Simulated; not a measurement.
C3H12NSi···H···H2O

The calculation's input:

```
crystal:
  periodic: [false, false, false]
  atoms:
    - {symbol: Si, position_ang: [-0.357017, -0.220625, -0.078627]}
    - {symbol: H, position_ang: [0.956802, -0.398988, 1.389663]}
    - {symbol: C, position_ang: [-1.413613, -0.012905, -1.654264]}
    - {symbol: C, position_ang: [-1.045073, 1.105363, 1.052947]}
    - {symbol: C, position_ang: [-0.564253, -2.042927, 0.311006]}
    - {symbol: H, position_ang: [1.892263, 0.841249, -0.166825]}
    - {symbol: N, position_ang: [1.254673, 0.258497, -0.917007]}
    - {symbol: H, position_ang: [1.692901, 0.282825, 1.381710]}
    - {symbol: O, position_ang: [2.547884, 1.105297, 1.021323]}
    - {symbol: H, position_ang: [-1.107129, -0.690246, -2.459057]}
    - {symbol: H, position_ang: [-2.461597, -0.237094, -1.431399]}
    - {symbol: H, position_ang: [-1.386990, 1.009169, -2.049367]}
    - {symbol: H, position_ang: [-2.026357, 1.453830, 0.720465]}
    - {symbol: H, position_ang: [-0.369342, 1.965364, 1.073678]}
    - {symbol: H, position_ang: [-1.117408, 0.732985, 2.076175]}
    - {symbol: H, position_ang: [0.302627, -2.607697, -0.044515]}
    - {symbol: H, position_ang: [-1.455416, -2.458426, -0.167615]}
    - {symbol: H, position_ang: [-0.619952, -2.200315, 1.388934]}
    - {symbol: H, position_ang: [1.100426, 0.751890, -1.790219]}
    - {symbol: H, position_ang: [1.798406, -0.573622, -1.128330]}
    - {symbol: H, position_ang: [2.378165, 1.936374, 1.471524]}
basis:
  gaussian: {orbitals: def2-TZVPP}
hamiltonian: {xc: pbe0, dispersion: d4}
output: {orbitals: {seedname: orbitals}}
```

Command:

```sh
dft run in.yaml --threads 4 --pin off --events-out ev --progress --plain --max-ram 66560MiB --backend cuda --devices 0, --max-vram 37GiB
```

A transition-state structure; geometry: PBE0-D4/def2-TZVP.

Method: RKS PBE0-D4/def2-TZVPP.

What can the converged electron density and electron localisation function tell about the bonding?

Si–N (1.88 Å): the density is about 0.84 e/Å³ at the midpoint; the ELF peaks at about 0.95 between the atoms, as expected for a polar covalent bond.

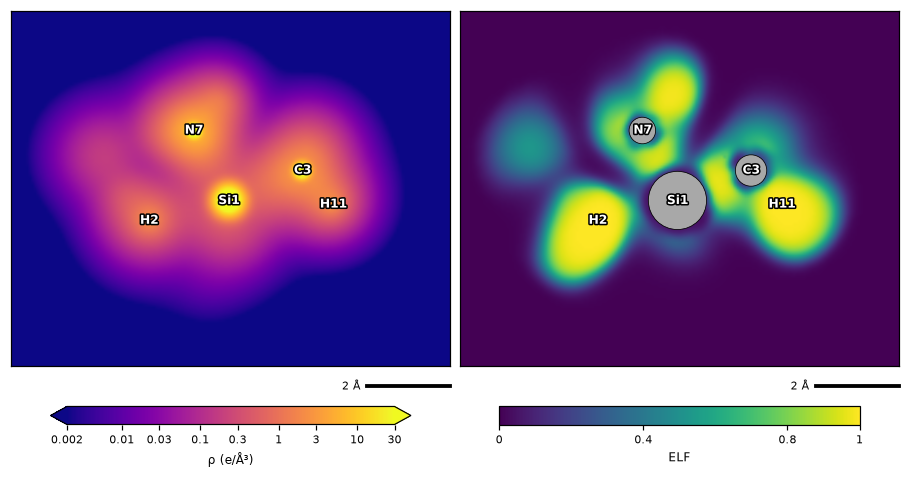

Computed electron density and electron localisation function on the plane of atoms C3, Si1 and N7, in this order. Grey discs cover the atomic cores in the ELF map. 

Time and hardware: the PBE0-D4/def2-TZVPP run behind this (21 atoms in its input) took 2.7 s of wall time on one NVIDIA H100 GPU, with 4 threads of AMD EPYC 7R13. The host and GPU were shared with other jobs. The program was a development build.
